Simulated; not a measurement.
# 1T-SnBr₂ monolayer: how its atoms lie

1T-SnBr₂ monolayer; a = 4.300 Å in the plane. This is the relaxed structure, by PBE with D3(BJ) dispersion.

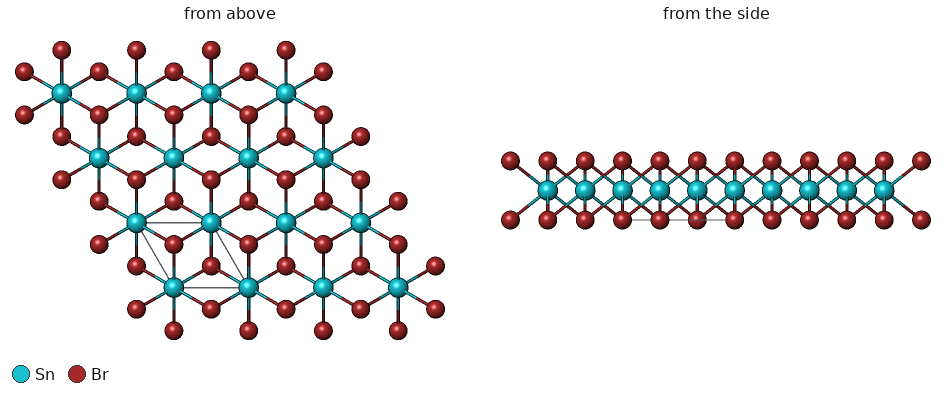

From bottom to top the planes hold Br, Sn, Br, and the layer measures 3.40 Å from the lowest to the highest nuclei. Each Sn has six Br neighbours, 3.01 Å away, at the corners of an octahedron. Seen from above, the upper and lower neighbours of Sn show at different places, turned by about 60°, which tells the octahedron from a prism.

Run time: 66 s on 2 threads of Arm Neoverse V2, shared host (cell relaxation, PBE-D3(BJ), SnBr2, 3 atoms, k-mesh 12×12×1, cutoff 420 eV).
